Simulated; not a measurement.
**Hybrid functionals on random alloy of the polar orthorhombic (Pca2_1) HfO2-TiO2 line, x = 0.0625 (96 atoms)**

What does exact exchange change in random alloy of the polar orthorhombic (Pca2_1) HfO2-TiO2 line, x = 0.0625 (96 atoms)?

Main program and level: unnamed code; Kohn-Sham DFT, PBE, PAW (set soft_2), plane waves.

**1. The starting structure**

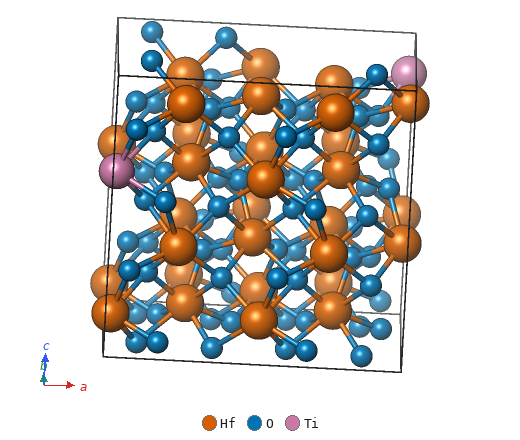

The cell as given, slightly off an axis (hafnium orange, oxygen blue, titanium pink). Some periodic images of atoms are drawn too.

The cell holds 96 atoms: 30 Hf, 64 O and 2 Ti. Cell: a = 10.507 Å, b = 10.068 Å, c = 10.128 Å, α = 90.0°, β = 90.0°, γ = 90.0°. It derives from HfO2 (polar orthorhombic (Pca2_1) HfO2-TiO2) and TiO2, repeated 2×2×2. Polar orthorhombic (Pca2_1) HfO2-TiO2: 96 atoms, 2 of 32 Hf sites given to Ti at random, cell and internal coordinates interpolated linearly between the end members (Vegard's rule); not relaxed, displaced by a Gaussian of 0.02 Å. Lattice constants are starting values near those of PBE.

Limits known from the start: The host structure and its lattice constant were typed by rule, without a check against the phase diagram. The Brillouin zone is sampled at Γ only, in a cell whose shortest periodic width is 10 Å. The levels lack spin–orbit coupling, which is large for the heavy elements here.

**2. Plane-wave single point**

The first run fixes the reference, at a cutoff of 420 eV.

The input, input.yaml:

```yaml
crystal:
  lattice:
    - [10.5068, 0.0, 0.0]
    - [0.0, 10.06819, 0.0]
    - [0.0, 0.0, 10.128]
  atoms:
    - { symbol: Hf, position: [0.01859, 0.13128, 0.12896] }
    - { symbol: Hf, position: [0.48246, 0.36922, 0.37546] }
    - { symbol: Hf, position: [0.26882, 0.36599, 0.13063] }
    - { symbol: Hf, position: [0.23403, 0.1354, 0.37593] }
    - { symbol: O, position: [0.17939, 0.03024, 0.05524] }
    - { symbol: O, position: [0.31791, 0.46866, 0.30127] }
    - { symbol: O, position: [0.43008, 0.47016, 0.05083] }
    - { symbol: O, position: [0.07218, 0.03279, 0.30399] }
    - { symbol: O, position: [0.36521, 0.23064, 0.00426] }
    - { symbol: O, position: [0.13472, 0.26747, 0.25555] }
    - { symbol: O, position: [0.11218, 0.26721, 0.00314] }
    - { symbol: O, position: [0.38489, 0.23067, 0.25447] }
    - { symbol: Ti, position: [0.01337, 0.13297, 0.63328] }
    - { symbol: Hf, position: [0.48591, 0.36712, 0.87825] }
    - { symbol: Hf, position: [0.26408, 0.37086, 0.6301] }
    - { symbol: Hf, position: [0.23329, 0.13288, 0.88415] }
    - { symbol: O, position: [0.18023, 0.03223, 0.55359] }
    - { symbol: O, position: [0.31933, 0.46673, 0.80231] }
    - { symbol: O, position: [0.4296, 0.47017, 0.55466] }
    - { symbol: O, position: [0.07177, 0.03157, 0.80475] }
    - { symbol: O, position: [0.36206, 0.23449, 0.50551] }
    - { symbol: O, position: [0.13593, 0.26897, 0.75435] }
    - { symbol: O, position: [0.11565, 0.27102, 0.50882] }
    - { symbol: O, position: [0.38384, 0.22913, 0.7535] }
    - { symbol: Hf, position: [0.0158, 0.63424, 0.13062] }
    - { symbol: Hf, position: [0.48065, 0.86689, 0.38164] }
    - { symbol: Hf, position: [0.26594, 0.86901, 0.12956] }
    - { symbol: Hf, position: [0.23412, 0.63287, 0.38081] }
    - { symbol: O, position: [0.18038, 0.53124, 0.05168] }
    - { symbol: O, position: [0.32072, 0.96924, 0.30523] }
    - { symbol: O, position: [0.43228, 0.96937, 0.05226] }
    - { symbol: O, position: [0.06878, 0.53184, 0.30315] }
    - { symbol: O, position: [0.36285, 0.73209, 0.00328] }
    - { symbol: O, position: [0.13783, 0.76711, 0.25692] }
    - { symbol: O, position: [0.11427, 0.76918, 0.00234] }
    - { symbol: O, position: [0.38682, 0.73347, 0.25262] }
    - { symbol: Hf, position: [0.01499, 0.63256, 0.62729] }
    - { symbol: Hf, position: [0.4851, 0.86918, 0.8783] }
    - { symbol: Hf, position: [0.26617, 0.86489, 0.62992] }
    - { symbol: Hf, position: [0.23142, 0.63473, 0.88081] }
    - { symbol: O, position: [0.17995, 0.52946, 0.55552] }
    - { symbol: O, position: [0.32374, 0.96531, 0.80544] }
    - { symbol: O, position: [0.4331, 0.96967, 0.55063] }
    - { symbol: O, position: [0.07164, 0.53064, 0.80181] }
    - { symbol: O, position: [0.36116, 0.73309, 0.50607] }
    - { symbol: O, position: [0.13531, 0.76903, 0.75224] }
    - { symbol: O, position: [0.11503, 0.76809, 0.50413] }
    - { symbol: O, position: [0.38631, 0.73373, 0.75598] }
    - { symbol: Hf, position: [0.51651, 0.13277, 0.13015] }
    - { symbol: Hf, position: [0.98568, 0.36796, 0.38135] }
    - { symbol: Hf, position: [0.76491, 0.36266, 0.13205] }
    - { symbol: Hf, position: [0.73866, 0.13338, 0.3798] }
    - { symbol: O, position: [0.67974, 0.03076, 0.05303] }
    - { symbol: O, position: [0.81786, 0.46797, 0.30103] }
    - { symbol: O, position: [0.93047, 0.46841, 0.05398] }
    - { symbol: O, position: [0.56967, 0.03296, 0.30342] }
    - { symbol: O, position: [0.86767, 0.22823, 0.00322] }
    - { symbol: O, position: [0.63822, 0.27302, 0.25401] }
    - { symbol: O, position: [0.61358, 0.26755, 0.00713] }
    - { symbol: O, position: [0.88595, 0.23335, 0.25387] }
    - { symbol: Hf, position: [0.51308, 0.13312, 0.63099] }
    - { symbol: Hf, position: [0.98696, 0.36728, 0.87878] }
    - { symbol: Hf, position: [0.76657, 0.36798, 0.63055] }
    - { symbol: Hf, position: [0.73436, 0.1348, 0.88073] }
    - { symbol: O, position: [0.68363, 0.03321, 0.5543] }
    - { symbol: O, position: [0.8169, 0.4702, 0.80383] }
    - { symbol: O, position: [0.93154, 0.47107, 0.55221] }
    - { symbol: O, position: [0.57157, 0.02988, 0.80686] }
    - { symbol: O, position: [0.86096, 0.2285, 0.50124] }
    - { symbol: O, position: [0.6348, 0.26578, 0.75836] }
    - { symbol: O, position: [0.61288, 0.26533, 0.5067] }
    - { symbol: O, position: [0.88538, 0.22954, 0.75623] }
    - { symbol: Hf, position: [0.51669, 0.63164, 0.13278] }
    - { symbol: Hf, position: [0.98475, 0.87071, 0.38099] }
    - { symbol: Hf, position: [0.76847, 0.86772, 0.12759] }
    - { symbol: Hf, position: [0.73916, 0.63142, 0.37961] }
    - { symbol: O, position: [0.67867, 0.5306, 0.05348] }
    - { symbol: O, position: [0.82038, 0.97031, 0.30654] }
    [... 12 atom lines left out ...]
    - { symbol: O, position: [0.93159, 0.97207, 0.5545] }
    - { symbol: O, position: [0.57168, 0.52926, 0.80129] }
    - { symbol: O, position: [0.86076, 0.73445, 0.504] }
    - { symbol: O, position: [0.63916, 0.76645, 0.75364] }
    - { symbol: O, position: [0.61368, 0.76983, 0.50462] }
    - { symbol: O, position: [0.8869, 0.73203, 0.75485] }
kpoints:
  mp_grid: { grid: [1, 1, 1] }
hamiltonian:
  xc: pbe
scf:
  occupations: { method: fixed }
output:
  forces: true
  stress: true
  populations: true
  dos:
    method: { smearing: { sigma: 0.08 } }
    de: 0.1
    projected: { site_lists: { Hf: [Hf], O: [O], Ti: [Ti] } }
  eigenvalues: true
  write_density: true
  write_potential: true
  volumetric_format: npy
```

Command:

```console
dft run input.yaml --threads 4 --pin off --max-ram 8192MiB --backend cpu --events-out ev --progress --plain --runs-dir out
```

Numbers of over 12 decimals in the logs are rounded to 6 here.

Output:

```text
Engine: dft, x86_64-unknown-linux-gnu
Pseudopotentials: kind: paw
Pseudopotential: Hf, paw, valence charge 26, recommended cutoff 420 eV (normal), Hf.paw
Pseudopotential: O, paw, valence charge 6, recommended cutoff 420 eV (normal), O.paw
Pseudopotential: Ti, paw, valence charge 12, recommended cutoff 420 eV (normal), Ti.paw
[... 5 lines on functional and potentials left out ...]
Crystal: 96 atoms, lattice volume = 1071.385 Å³
Basis set: ecut = 420 eV, 20955 PW (Γ), exchange–correlation on 144×144×144 points (8 copies of the dense FFT grid, shifted against one another)
Bands: 713, of which v1, the nominal top of the filled ones, is band 594 counted from 1 (593 counted from 0)
Symmetry: 1 space group operations
Space group: P1 (ITA 1), of the structure as read, at distance tolerance 1.0e-4 Å
k-points: 1
[... 7 lines on functional and potentials left out ...]
Initial density: superposition of atomic densities (neutral atoms: chi_scale 0, normalization atom), corrected by the library's trained network
Initial wavefunctions: pseudopotential atomic-orbital guess
Functional: x = pbe(κ = 0.804, μ = 0.219515), c = pbe(β = 0.066725)
SCF iter   1: F=—  HF=-513122.031814 eV  |F-HF|=—  |Δ(HF+E_count)|=         —  Δρ=5.73e-3  dr2=7.15e-1  ethr=1.77e-3  ⟨swp⟩=4.0  Hψ=1938  notcnv=0  defer=113
preconditioner: auto → Resta (q_TF=auto, 2.776 Å⁻¹)  ε∞=5.6  [insulator: Δε(μ)=2.589 eV  Ē_g=17.824 eV  n_scr=396 (ndim 8)  ℏωp=38.0 eV  f_vac=0.043  ε∞_Penn≈5.6]
SCF iter   2: F=—  HF=-513121.940510 eV  |F-HF|=—  |Δ(HF+E_count)|=   9.13e-2  Δρ=3.21e-3  dr2=1.06e-1  ethr=6.02e-5  ⟨swp⟩=3.0  Hψ=1392  notcnv=0  defer=117
SCF iter   3: F=—  HF=-513121.929382 eV  |F-HF|=—  |Δ(HF+E_count)|=   1.11e-2  Δρ=1.66e-3  dr2=3.94e-2  ethr=8.96e-6  ⟨swp⟩=3.0  Hψ=1170  notcnv=0  defer=117
SCF iter   4: F=—  HF=-513121.926090 eV  |F-HF|=—  |Δ(HF+E_count)|=   3.29e-3  Δρ=7.86e-4  dr2=1.11e-2  ethr=3.32e-6  ⟨swp⟩=2.0  Hψ=1033  notcnv=0  defer=117
SCF iter   5: F=—  HF=-513121.924552 eV  |F-HF|=—  |Δ(HF+E_count)|=   1.54e-3  Δρ=2.49e-4  dr2=9.58e-4  ethr=9.37e-7  ⟨swp⟩=2.0  Hψ=1164  notcnv=0  defer=117
SCF iter   6: F=—  HF=-513121.924408 eV  |F-HF|=—  |Δ(HF+E_count)|=   1.44e-4  Δρ=1.26e-4  dr2=1.65e-4  ethr=8.07e-8  ⟨swp⟩=2.0  Hψ=1044  notcnv=0  defer=113
SCF iter   7: F=—  HF=-513121.924517 eV  |F-HF|=—  |Δ(HF+E_count)|=   1.10e-4  Δρ=4.87e-5  dr2=2.52e-5  ethr=1.39e-8  ⟨swp⟩=2.0  Hψ=1164  notcnv=0  defer=113
SCF iter   8: F=—  HF=-513121.926062 eV  |F-HF|=—  |Δ(HF+E_count)|=   1.55e-3  Δρ=2.14e-5  dr2=4.87e-6  ethr=2.12e-9  ⟨swp⟩=2.0  Hψ=1277  notcnv=0  defer=113
SCF iter   9: F=—  HF=-513121.926064 eV  |F-HF|=—  |Δ(HF+E_count)|=   1.90e-6  Δρ=1.27e-5  dr2=1.99e-6  ethr=4.10e-10  ⟨swp⟩=2.0  Hψ=1178  notcnv=0  defer=113
SCF iter  10: F=—  HF=-513121.926064 eV  |F-HF|=—  |Δ(HF+E_count)|=   1.26e-7  Δρ=5.38e-6  dr2=3.62e-7  ethr=1.67e-10  ⟨swp⟩=2.0  Hψ=1164  notcnv=0  defer=113
SCF iter  11: F=-513121.926064 eV  HF=-513121.926064 eV  |F-HF|=1.47e-8  |Δ(HF+E_count)|=   5.65e-8  Δρ=1.99e-6  dr2=3.93e-8  ethr=8.42e-12  ⟨swp⟩=17.0  Hψ=5856  notcnv=0
SCF 1 converged in 11 iterations: F = -513121.926064 eV  dr2 = 3.93e-8
  greatest PAW one-centre occupation: 0.999 electrons in one spin orbital (limit 2), on the Ti atom at site 85 (counted from 0), in its partial waves of l = 0
SCF converged after 11 iterations
Free energy (F): -513121.926064 eV
Harris-Foulkes:  -513121.926064 eV  (|F-HF|=1.47e-8)
Internal energy: -513121.926064 eV  (E = F + TS)
E sigma→0 (E₀):  -513121.926064 eV
Fermi energy:    14.582489 eV
--- Per-component energies (eV) ---
  E_band       = 309.124652
  E_kinetic    = 24422.796427
  E_local      = -183266.073238  (includes V_loc(G=0)·N_el)
  E_nonlocal   = -34206.583778
  E_hartree    = 83755.309052
  E_xc         = -13931.146922
  E_vxc        = -14274.581183  (∫ρ·V_xc dr)
  E_paw        = -220028.801858  (= ΣΔE_a)
  E_vpaw       = 40122.815361  (= ΣTr[D̂ρ^β])
  E_aug_tail   = 0.158811  (compensation charges beyond the density's cutoff)
  E_ewald      = -169867.584557
  E_smearing   = -0.000000  (= −TS)
  E_closure    = -0.000000  (closes the sum)
  Σ components = -513121.926064   (vs F -513121.926064, Δ=0.00e0)
--- Forces (eV/Å), atoms counted from 1 ---
  atom   1  Hf    -0.84618175     0.46392086    -0.09398009
  atom   2  Hf     0.47623234    -0.87315926     1.44507493
  atom   3  Hf    -0.41914918     0.54296723    -0.88788815
  atom   4  Hf     0.27661051    -0.24005560     1.51300110
  atom   5  O      0.02784597     0.42725755     0.04776472
  atom   6  O      0.05565585    -0.02602007     0.20565931
  atom   7  O     -0.17329054    -0.46936129     0.31062813
  atom   8  O     -0.38302186    -0.22938252    -0.17431901
  atom   9  O     -0.16158510     0.13486739     0.28588805
  atom  10  O      0.09948181     0.36301463    -0.33602399
  atom  11  O      0.60687252    -0.15457985     0.48049600
  atom  12  O     -0.02973609     0.18052587    -0.14738099
  atom  13  Ti     0.68496199    -0.60234390    -0.44072542
  atom  14  Hf    -0.33907094     0.00317216    -0.20810541
[...]
atom  95  O     -0.32103561    -0.20374431     0.23716110
  atom  96  O      0.61387055     0.66391555     0.59923491
  max |Σ_I F_I| component: 7.02e-5 eV/Å
--- Stress (GPa, compression-positive) ---
        4.200847       0.201638       0.104047
        0.201638       4.128513       0.256795
        0.104047       0.256795       4.553205
  P = ⅓ Tr σ = 4.2942 GPa (42.942 kbar)
--- Band table (eV) ---
  k-point 0: bands = ["-46.1398", "-46.1310", "-46.1296", "-46.1130", [... 697 levels ...], "22.6050", "22.6616", "22.7177", "22.8205", "22.8424", "22.8706", "22.9276", "22.9565", "22.9973", "23.0269", "23.0888", "23.1432"]
--- Löwdin populations: 96 sites ---
  site symbol       q [e]
     0     Hf     24.5645
     1     Hf     24.5678
     2     Hf     24.5645
[...]
95      O      6.6712
  spilling = 0.002522 (of n_electrons = 1188.000000)
```

Elapsed: 30 s, on 4 threads of AMD EPYC 9B45 (Zen 5), shared host; peak memory 2.2 GiB; 77 s of CPU time.

Numbers from this run:

* free energy: -513121.9261 eV
* free energy per atom: -5345.0201 eV/atom
* SCF cycles: 11
* pressure: 4.294 GPa
* r.m.s. force component: 0.5148 eV/Å
* longest force: 2.012 eV/Å
* Fermi energy: 14.58 eV
* gap (highest filled to lowest empty level): 2.14 eV
* spilling of the projection: 0.002522

The r.m.s. force component of 0.51 eV/Å and the pressure of 4.3 GPa set the scale for the differences below.

(Continued in part 2 of 3.)

[Logs are printed without paths, hosts, clocks, repeated set-up lines and the standing remarks that a program may print on its own settings, such as how far it seeks lower states.]

[Hosts, paths, dates, database ids (printed as entryN), source tags and the programs' standing remarks are cut or masked in the printed files.]
